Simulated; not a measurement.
## BH₂OF: molecular dynamics (part 1 of 3)

The run: molecular dynamics of BH₂OF. Method and program: RKS PBE/def2-SVP.

It belongs to a series of runs on one base structure; here: dynamics from the highest image of the converged band. Figures and captions count atoms from 1; the log counts them from 0 in places.

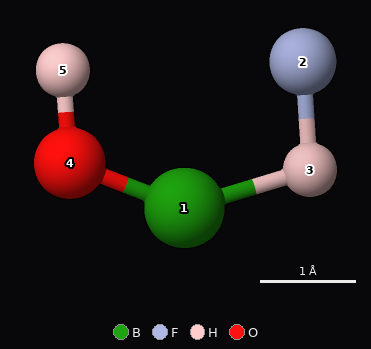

*The starting structure (ball-and-stick view, seen at a tilt; atoms are numbered from 1 in the order of the input).*

Input:
```yaml
crystal:
  periodic: [false, false, false]
  atoms:
    - { symbol: B, position_ang: [0.164398, 0.046632, -0.656629] }
    - { symbol: F, position_ang: [0.631798, -0.189656, 1.270602] }
    - { symbol: H, position_ang: [1.163802, 0.142443, 0.315423] }
    - { symbol: O, position_ang: [-1.09072, -0.279939, -0.818933] }
    - { symbol: H, position_ang: [-1.554378, -0.566181, -0.003264] }
basis:
  gaussian: { orbitals: def2-SVP }
hamiltonian:
  xc: pbe
md:
  timestep: 0.5
  n_steps: 200
  ensemble: nve
  temperature: 100.0
  initial_velocities: maxwell_boltzmann
  seed: 10298
```

Machine: 1 thread of Arm Neoverse V1, 24 GiB of memory available, shared host.

Command:
```bash
dft run input.yaml --threads 1 --pin off --max-ram 2048MiB --backend cpu --events-out ev --progress --plain --runs-dir out
```

Log:
```
Engine: dft, aarch64-unknown-linux-gnu
Functional definition: PBE
  parameter kappa = 0.804
  parameter beta = 0.06672455060314922
  exchange = pbe_x(kappa = kappa, mu = beta*pi^2/3)
  correlation = pbe_c(beta = beta)
561 factors; their error is unknown
mean field evaluation 1: about -5456.6254 eV, gradient 5.3e1 eV
mean field evaluation 2: about -5434.6206 eV, gradient 1.2e2 eV
mean field evaluation 4: about -5461.0201 eV, gradient 1.2e1 eV
mean field evaluation 8: about -5461.2934 eV, gradient 1.6e-1 eV
mean field evaluation 16: about -5461.2715 eV, gradient 5.9e-5 eV
mean field -5461.27154290 eV, -200.6980274189 hartree, gradient 5.9e-5 eV, S^2 0.000000; 0 other end points of the search recorded, 0 dependent functions left out
the calculation of the forces begins
reference -5461.27156729 eV, -200.6980283152 hartree; 12, 12 occupied and 40, 40 virtual orbitals, 561 factors
md step     0: t =     0.00 fs  T =   100.0 K  F+E_penalty+E_count = -5461.27154290 eV  E_kin = 0.038778 eV  conserved = -5461.23276490 eV  (24 SCF iters)
these checks for a lower state are left out or cut short: starts, cluster_reference, orbital_swaps, neighbouring_geometries, increment
561 factors; their error is unknown
mean field -5461.27085728 eV, -200.6980022226 hartree, gradient 1.2e-5 eV, S^2 0.000000; 0 other end points of the search recorded, 0 dependent functions left out
the calculation of the forces begins
reference -5461.27088162 eV, -200.6980031172 hartree; 12, 12 occupied and 40, 40 virtual orbitals, 561 factors
md step     1: t =     0.50 fs  T =    98.3 K  F+E_penalty+E_count = -5461.27085728 eV  E_kin = 0.038105 eV  conserved = -5461.23275193 eV  (31 SCF iters)
[... from here on the SCF iterations and repeated set-up lines of each step are left out, up to the last step ...]
md step     2: t =     1.00 fs  T =    93.6 K  F+E_penalty+E_count = -5461.26902613 eV  E_kin = 0.036307 eV  conserved = -5461.23271915 eV  (31 SCF iters)
md step     3: t =     1.50 fs  T =    87.4 K  F+E_penalty+E_count = -5461.26655646 eV  E_kin = 0.033876 eV  conserved = -5461.23268067 eV  (31 SCF iters)
md step     4: t =     2.00 fs  T =    80.9 K  F+E_penalty+E_count = -5461.26404295 eV  E_kin = 0.031389 eV  conserved = -5461.23265358 eV  (31 SCF iters)
md step     5: t =     2.50 fs  T =    75.4 K  F+E_penalty+E_count = -5461.26190654 eV  E_kin = 0.029258 eV  conserved = -5461.23264858 eV  (31 SCF iters)
md step     6: t =     3.00 fs  T =    71.1 K  F+E_penalty+E_count = -5461.26023103 eV  E_kin = 0.027567 eV  conserved = -5461.23266396 eV  (31 SCF iters)
md step     7: t =     3.50 fs  T =    67.3 K  F+E_penalty+E_count = -5461.25878782 eV  E_kin = 0.026101 eV  conserved = -5461.23268711 eV  (31 SCF iters)
md step     8: t =     4.00 fs  T =    63.2 K  F+E_penalty+E_count = -5461.25722667 eV  E_kin = 0.024524 eV  conserved = -5461.23270241 eV  (31 SCF iters)
md step     9: t =     4.50 fs  T =    58.3 K  F+E_penalty+E_count = -5461.25531468 eV  E_kin = 0.022615 eV  conserved = -5461.23269983 eV  (31 SCF iters)
md step    10: t =     5.00 fs  T =    52.6 K  F+E_penalty+E_count = -5461.25309259 eV  E_kin = 0.020413 eV  conserved = -5461.23267921 eV  (31 SCF iters)
md step    11: t =     5.50 fs  T =    47.0 K  F+E_penalty+E_count = -5461.25088058 eV  E_kin = 0.018232 eV  conserved = -5461.23264897 eV  (31 SCF iters)
md step    12: t =     6.00 fs  T =    42.6 K  F+E_penalty+E_count = -5461.24915014 eV  E_kin = 0.016529 eV  conserved = -5461.23262135 eV  (31 SCF iters)
md step    13: t =     6.50 fs  T =    40.6 K  F+E_penalty+E_count = -5461.24833327 eV  E_kin = 0.015726 eV  conserved = -5461.23260760 eV  (30 SCF iters)
md step    14: t =     7.00 fs  T =    41.4 K  F+E_penalty+E_count = -5461.24864870 eV  E_kin = 0.016036 eV  conserved = -5461.23261302 eV  (30 SCF iters)
md step    15: t =     7.50 fs  T =    44.8 K  F+E_penalty+E_count = -5461.25001002 eV  E_kin = 0.017373 eV  conserved = -5461.23263697 eV  (26 SCF iters)
md step    16: t =     8.00 fs  T =    49.9 K  F+E_penalty+E_count = -5461.25203920 eV  E_kin = 0.019367 eV  conserved = -5461.23267197 eV  (30 SCF iters)
md step    17: t =     8.50 fs  T =    55.4 K  F+E_penalty+E_count = -5461.25418578 eV  E_kin = 0.021480 eV  conserved = -5461.23270614 eV  (30 SCF iters)
md step    18: t =     9.00 fs  T =    59.8 K  F+E_penalty+E_count = -5461.25591440 eV  E_kin = 0.023187 eV  conserved = -5461.23272717 eV  (30 SCF iters)
md step    19: t =     9.50 fs  T =    62.3 K  F+E_penalty+E_count = -5461.25689704 eV  E_kin = 0.024170 eV  conserved = -5461.23272730 eV  (30 SCF iters)
md step    20: t =    10.00 fs  T =    63.0 K  F+E_penalty+E_count = -5461.25713141 eV  E_kin = 0.024424 eV  conserved = -5461.23270753 eV  (30 SCF iters)
md step    21: t =    10.50 fs  T =    62.5 K  F+E_penalty+E_count = -5461.25692235 eV  E_kin = 0.024244 eV  conserved = -5461.23267831 eV  (31 SCF iters)
md step    22: t =    11.00 fs  T =    62.1 K  F+E_penalty+E_count = -5461.25671863 eV  E_kin = 0.024064 eV  conserved = -5461.23265505 eV  (31 SCF iters)
md step    23: t =    11.50 fs  T =    62.5 K  F+E_penalty+E_count = -5461.25687564 eV  E_kin = 0.024226 eV  conserved = -5461.23265000 eV  (31 SCF iters)
md step    24: t =    12.00 fs  T =    64.0 K  F+E_penalty+E_count = -5461.25746841 eV  E_kin = 0.024803 eV  conserved = -5461.23266516 eV  (31 SCF iters)
md step    25: t =    12.50 fs  T =    65.9 K  F+E_penalty+E_count = -5461.25826078 eV  E_kin = 0.025570 eV  conserved = -5461.23269117 eV  (30 SCF iters)
md step    26: t =    13.00 fs  T =    67.4 K  F+E_penalty+E_count = -5461.25884789 eV  E_kin = 0.026135 eV  conserved = -5461.23271289 eV  (30 SCF iters)
md step    27: t =    13.50 fs  T =    67.5 K  F+E_penalty+E_count = -5461.25888841 eV  E_kin = 0.026171 eV  conserved = -5461.23271773 eV  (30 SCF iters)
md step    28: t =    14.00 fs  T =    66.0 K  F+E_penalty+E_count = -5461.25830017 eV  E_kin = 0.025599 eV  conserved = -5461.23270153 eV  (30 SCF iters)
md step    29: t =    14.50 fs  T =    63.6 K  F+E_penalty+E_count = -5461.25732846 eV  E_kin = 0.024659 eV  conserved = -5461.23266928 eV  (30 SCF iters)
md step    30: t =    15.00 fs  T =    61.5 K  F+E_penalty+E_count = -5461.25647183 eV  E_kin = 0.023840 eV  conserved = -5461.23263177 eV  (30 SCF iters)
md step    31: t =    15.50 fs  T =    61.2 K  F+E_penalty+E_count = -5461.25631512 eV  E_kin = 0.023714 eV  conserved = -5461.23260071 eV  (30 SCF iters)
md step    32: t =    16.00 fs  T =    63.9 K  F+E_penalty+E_count = -5461.25734574 eV  E_kin = 0.024761 eV  conserved = -5461.23258445 eV  (30 SCF iters)
md step    33: t =    16.50 fs  T =    70.2 K  F+E_penalty+E_count = -5461.25982130 eV  E_kin = 0.027236 eV  conserved = -5461.23258540 eV  (26 SCF iters)
md step    34: t =    17.00 fs  T =    80.3 K  F+E_penalty+E_count = -5461.26373113 eV  E_kin = 0.031132 eV  conserved = -5461.23259933 eV  (30 SCF iters)
md step    35: t =    17.50 fs  T =    93.5 K  F+E_penalty+E_count = -5461.26886336 eV  E_kin = 0.036247 eV  conserved = -5461.23261656 eV  (30 SCF iters)
md step    36: t =    18.00 fs  T =   109.2 K  F+E_penalty+E_count = -5461.27495810 eV  E_kin = 0.042333 eV  conserved = -5461.23262497 eV  (30 SCF iters)
md step    37: t =    18.50 fs  T =   127.1 K  F+E_penalty+E_count = -5461.28189719 eV  E_kin = 0.049282 eV  conserved = -5461.23261471 eV  (30 SCF iters)
md step    38: t =    19.00 fs  T =   147.7 K  F+E_penalty+E_count = -5461.28985681 eV  E_kin = 0.057274 eV  conserved = -5461.23258245 eV  (30 SCF iters)
md step    39: t =    19.50 fs  T =   172.3 K  F+E_penalty+E_count = -5461.29935225 eV  E_kin = 0.066817 eV  conserved = -5461.23253476 eV  (30 SCF iters)
md step    40: t =    20.00 fs  T =   202.8 K  F+E_penalty+E_count = -5461.31113645 eV  E_kin = 0.078651 eV  conserved = -5461.23248507 eV  (30 SCF iters)
md step    41: t =    20.50 fs  T =   241.2 K  F+E_penalty+E_count = -5461.32599240 eV  E_kin = 0.093545 eV  conserved = -5461.23244698 eV  (30 SCF iters)
md step    42: t =    21.00 fs  T =   289.1 K  F+E_penalty+E_count = -5461.34452626 eV  E_kin = 0.112100 eV  conserved = -5461.23242600 eV  (30 SCF iters)
md step    43: t =    21.50 fs  T =   347.3 K  F+E_penalty+E_count = -5461.36708513 eV  E_kin = 0.134670 eV  conserved = -5461.23241560 eV  (30 SCF iters)
md step    44: t =    22.00 fs  T =   416.4 K  F+E_penalty+E_count = -5461.39385846 eV  E_kin = 0.161458 eV  conserved = -5461.23240044 eV  (30 SCF iters)
md step    45: t =    22.50 fs  T =   497.1 K  F+E_penalty+E_count = -5461.42511543 eV  E_kin = 0.192751 eV  conserved = -5461.23236433 eV  (29 SCF iters)
md step    46: t =    23.00 fs  T =   591.0 K  F+E_penalty+E_count = -5461.46145740 eV  E_kin = 0.229159 eV  conserved = -5461.23229796 eV  (29 SCF iters)
md step    47: t =    23.50 fs  T =   700.8 K  F+E_penalty+E_count = -5461.50396853 eV  E_kin = 0.271767 eV  conserved = -5461.23220201 eV  (28 SCF iters)
md step    48: t =    24.00 fs  T =   830.7 K  F+E_penalty+E_count = -5461.55421459 eV  E_kin = 0.322129 eV  conserved = -5461.23208536 eV  (28 SCF iters)
md step    49: t =    24.50 fs  T =   985.5 K  F+E_penalty+E_count = -5461.61411412 eV  E_kin = 0.382153 eV  conserved = -5461.23196108 eV  (28 SCF iters)
md step    50: t =    25.00 fs  T =  1170.5 K  F+E_penalty+E_count = -5461.68574574 eV  E_kin = 0.453904 eV  conserved = -5461.23184174 eV  (27 SCF iters)
md step    51: t =    25.50 fs  T =  1391.1 K  F+E_penalty+E_count = -5461.77115944 eV  E_kin = 0.539422 eV  conserved = -5461.23173777 eV  (27 SCF iters)
md step    52: t =    26.00 fs  T =  1651.9 K  F+E_penalty+E_count = -5461.87223229 eV  E_kin = 0.640576 eV  conserved = -5461.23165610 eV  (27 SCF iters)
md step    53: t =    26.50 fs  T =  1957.3 K  F+E_penalty+E_count = -5461.99058535 eV  E_kin = 0.758984 eV  conserved = -5461.23160115 eV  (27 SCF iters)
md step    54: t =    27.00 fs  T =  2310.5 K  F+E_penalty+E_count = -5462.12754379 eV  E_kin = 0.895965 eV  conserved = -5461.23157845 eV  (26 SCF iters)
md step    55: t =    27.50 fs  T =  2714.2 K  F+E_penalty+E_count = -5462.28409397 eV  E_kin = 1.052496 eV  conserved = -5461.23159758 eV  (26 SCF iters)
md step    56: t =    28.00 fs  T =  3169.6 K  F+E_penalty+E_count = -5462.46078165 eV  E_kin = 1.229105 eV  conserved = -5461.23167662 eV  (25 SCF iters)
md step    57: t =    28.50 fs  T =  3676.4 K  F+E_penalty+E_count = -5462.65748000 eV  E_kin = 1.425632 eV  conserved = -5461.23184759 eV  (26 SCF iters)
md step    58: t =    29.00 fs  T =  4231.3 K  F+E_penalty+E_count = -5462.87296343 eV  E_kin = 1.640807 eV  conserved = -5461.23215611 eV  (26 SCF iters)
md step    59: t =    29.50 fs  T =  4826.6 K  F+E_penalty+E_count = -5463.10429664 eV  E_kin = 1.871645 eV  conserved = -5461.23265212 eV  (26 SCF iters)
md step    60: t =    30.00 fs  T =  5448.5 K  F+E_penalty+E_count = -5463.34618386 eV  E_kin = 2.112822 eV  conserved = -5461.23336145 eV  (26 SCF iters)
md step    61: t =    30.50 fs  T =  6076.7 K  F+E_penalty+E_count = -5463.59066074 eV  E_kin = 2.356418 eV  conserved = -5461.23424273 eV  (26 SCF iters)
md step    62: t =    31.00 fs  T =  6685.3 K  F+E_penalty+E_count = -5463.82761455 eV  E_kin = 2.592437 eV  conserved = -5461.23517753 eV  (26 SCF iters)
md step    63: t =    31.50 fs  T =  7247.0 K  F+E_penalty+E_count = -5464.04624698 eV  E_kin = 2.810232 eV  conserved = -5461.23601467 eV  (27 SCF iters)
md step    64: t =    32.00 fs  T =  7737.1 K  F+E_penalty+E_count = -5464.23692490 eV  E_kin = 3.000276 eV  conserved = -5461.23664897 eV  (27 SCF iters)
md step    65: t =    32.50 fs  T =  8137.2 K  F+E_penalty+E_count = -5464.39251475 eV  E_kin = 3.155461 eV  conserved = -5461.23705375 eV  (27 SCF iters)
md step    66: t =    33.00 fs  T =  8436.4 K  F+E_penalty+E_count = -5464.50875130 eV  E_kin = 3.271482 eV  conserved = -5461.23726914 eV  (26 SCF iters)
md step    67: t =    33.50 fs  T =  8629.5 K  F+E_penalty+E_count = -5464.58372942 eV  E_kin = 3.346348 eV  conserved = -5461.23738099 eV  (26 SCF iters)
md step    68: t =    34.00 fs  T =  8714.7 K  F+E_penalty+E_count = -5464.61684838 eV  E_kin = 3.379374 eV  conserved = -5461.23747482 eV  (27 SCF iters)
md step    69: t =    34.50 fs  T =  8690.9 K  F+E_penalty+E_count = -5464.60776155 eV  E_kin = 3.370158 eV  conserved = -5461.23760394 eV  (26 SCF iters)
md step    70: t =    35.00 fs  T =  8556.1 K  F+E_penalty+E_count = -5464.55569135 eV  E_kin = 3.317881 eV  conserved = -5461.23781020 eV  (27 SCF iters)
md step    71: t =    35.50 fs  T =  8306.2 K  F+E_penalty+E_count = -5464.45907177 eV  E_kin = 3.220991 eV  conserved = -5461.23808100 eV  (27 SCF iters)
md step    72: t =    36.00 fs  T =  7936.4 K  F+E_penalty+E_count = -5464.31591818 eV  E_kin = 3.077580 eV  conserved = -5461.23833796 eV  (25 SCF iters)
md step    73: t =    36.50 fs  T =  7443.8 K  F+E_penalty+E_count = -5464.12502674 eV  E_kin = 2.886553 eV  conserved = -5461.23847404 eV  (29 SCF iters)
md step    74: t =    37.00 fs  T =  6832.4 K  F+E_penalty+E_count = -5463.88776066 eV  E_kin = 2.649454 eV  conserved = -5461.23830709 eV  (29 SCF iters)
md step    75: t =    37.50 fs  T =  6119.5 K  F+E_penalty+E_count = -5463.61064628 eV  E_kin = 2.373007 eV  conserved = -5461.23763966 eV  (29 SCF iters)
md step    76: t =    38.00 fs  T =  5342.5 K  F+E_penalty+E_count = -5463.30806351 eV  E_kin = 2.071718 eV  conserved = -5461.23634550 eV  (29 SCF iters)
md step    77: t =    38.50 fs  T =  4562.8 K  F+E_penalty+E_count = -5463.00381170 eV  E_kin = 1.769364 eV  conserved = -5461.23444796 eV  (29 SCF iters)
md step    78: t =    39.00 fs  T =  3863.1 K  F+E_penalty+E_count = -5462.73025291 eV  E_kin = 1.498018 eV  conserved = -5461.23223450 eV  (29 SCF iters)
md step    79: t =    39.50 fs  T =  3335.1 K  F+E_penalty+E_count = -5462.52356922 eV  E_kin = 1.293286 eV  conserved = -5461.23028311 eV  (29 SCF iters)
md step    80: t =    40.00 fs  T =  3057.6 K  F+E_penalty+E_count = -5462.41497004 eV  E_kin = 1.185660 eV  conserved = -5461.22931008 eV  (29 SCF iters)
md step    81: t =    40.50 fs  T =  3069.4 K  F+E_penalty+E_count = -5462.42013788 eV  E_kin = 1.190247 eV  conserved = -5461.22989094 eV  (28 SCF iters)
md step    82: t =    41.00 fs  T =  3349.2 K  F+E_penalty+E_count = -5462.53097051 eV  E_kin = 1.298760 eV  conserved = -5461.23221084 eV  (28 SCF iters)
md step    83: t =    41.50 fs  T =  3809.6 K  F+E_penalty+E_count = -5462.71326946 eV  E_kin = 1.477286 eV  conserved = -5461.23598378 eV  (27 SCF iters)
md step    84: t =    42.00 fs  T =  4309.7 K  F+E_penalty+E_count = -5462.91171622 eV  E_kin = 1.671210 eV  conserved = -5461.24050664 eV  (26 SCF iters)
md step    85: t =    42.50 fs  T =  4685.9 K  F+E_penalty+E_count = -5463.06172820 eV  E_kin = 1.817118 eV  conserved = -5461.24461062 eV  (27 SCF iters)
md step    86: t =    43.00 fs  T =  4803.2 K  F+E_penalty+E_count = -5463.10898581 eV  E_kin = 1.862592 eV  conserved = -5461.24639367 eV  (27 SCF iters)
md step    87: t =    43.50 fs  T =  4631.7 K  F+E_penalty+E_count = -5463.03940610 eV  E_kin = 1.796084 eV  conserved = -5461.24332219 eV  (26 SCF iters)
md step    88: t =    44.00 fs  T =  4332.3 K  F+E_penalty+E_count = -5462.91440360 eV  E_kin = 1.679965 eV  conserved = -5461.23443888 eV  (25 SCF iters)
md step    89: t =    44.50 fs  T =  4255.2 K  F+E_penalty+E_count = -5462.87516030 eV  E_kin = 1.650098 eV  conserved = -5461.22506202 eV  (26 SCF iters)
md step    90: t =    45.00 fs  T =  4725.9 K  F+E_penalty+E_count = -5463.05777576 eV  E_kin = 1.832623 eV  conserved = -5461.22515229 eV  (26 SCF iters)
md step    91: t =    45.50 fs  T =  5729.1 K  F+E_penalty+E_count = -5463.45772685 eV  E_kin = 2.221629 eV  conserved = -5461.23609752 eV  (24 SCF iters)
md step    92: t =    46.00 fs  T =  6876.4 K  F+E_penalty+E_count = -5463.91434855 eV  E_kin = 2.666517 eV  conserved = -5461.24783130 eV  (25 SCF iters)
md step    93: t =    46.50 fs  T =  7720.7 K  F+E_penalty+E_count = -5464.24655851 eV  E_kin = 2.993926 eV  conserved = -5461.25263268 eV  (25 SCF iters)
md step    94: t =    47.00 fs  T =  8032.8 K  F+E_penalty+E_count = -5464.36572565 eV  E_kin = 3.114941 eV  conserved = -5461.25078482 eV  (25 SCF iters)
md step    95: t =    47.50 fs  T =  7826.6 K  F+E_penalty+E_count = -5464.28083343 eV  E_kin = 3.034985 eV  conserved = -5461.24584834 eV  (26 SCF iters)
md step    96: t =    48.00 fs  T =  7248.5 K  F+E_penalty+E_count = -5464.05146404 eV  E_kin = 2.810807 eV  conserved = -5461.24065693 eV  (27 SCF iters)
md step    97: t =    48.50 fs  T =  6472.2 K  F+E_penalty+E_count = -5463.74631433 eV  E_kin = 2.509797 eV  conserved = -5461.23651720 eV  (27 SCF iters)
md step    98: t =    49.00 fs  T =  5643.4 K  F+E_penalty+E_count = -5463.42214636 eV  E_kin = 2.188391 eV  conserved = -5461.23375547 eV  (27 SCF iters)
md step    99: t =    49.50 fs  T =  4861.1 K  F+E_penalty+E_count = -5463.11727305 eV  E_kin = 1.885043 eV  conserved = -5461.23222978 eV  (28 SCF iters)
md step   100: t =    50.00 fs  T =  4180.3 K  F+E_penalty+E_count = -5462.85263737 eV  E_kin = 1.621043 eV  conserved = -5461.23159396 eV  (29 SCF iters)
md step   101: t =    50.50 fs  T =  3622.9 K  F+E_penalty+E_count = -5462.63637396 eV  E_kin = 1.404888 eV  conserved = -5461.23148577 eV  (29 SCF iters)
md step   102: t =    51.00 fs  T =  3190.8 K  F+E_penalty+E_count = -5462.46895065 eV  E_kin = 1.237313 eV  conserved = -5461.23163793 eV  (29 SCF iters)
md step   103: t =    51.50 fs  T =  2875.8 K  F+E_penalty+E_count = -5462.34707655 eV  E_kin = 1.115179 eV  conserved = -5461.23189723 eV  (29 SCF iters)
md step   104: t =    52.00 fs  T =  2665.9 K  F+E_penalty+E_count = -5462.26597576 eV  E_kin = 1.033795 eV  conserved = -5461.23218109 eV  (29 SCF iters)
md step   105: t =    52.50 fs  T =  2548.2 K  F+E_penalty+E_count = -5462.22056471 eV  E_kin = 0.988125 eV  conserved = -5461.23243952 eV  (29 SCF iters)
md step   106: t =    53.00 fs  T =  2510.4 K  F+E_penalty+E_count = -5462.20613102 eV  E_kin = 0.973493 eV  conserved = -5461.23263809 eV  (29 SCF iters)
md step   107: t =    53.50 fs  T =  2542.8 K  F+E_penalty+E_count = -5462.21881680 eV  E_kin = 0.986064 eV  conserved = -5461.23275292 eV  (29 SCF iters)
md step   108: t =    54.00 fs  T =  2638.7 K  F+E_penalty+E_count = -5462.25599667 eV  E_kin = 1.023230 eV  conserved = -5461.23276695 eV  (29 SCF iters)
```

The PBE/def2-SVP dynamics run behind this (5 atoms in its input) needed 2.8 min (wall time) on one thread of Arm Neoverse V1. The machine was shared, so the time is rough. The program was a development build.
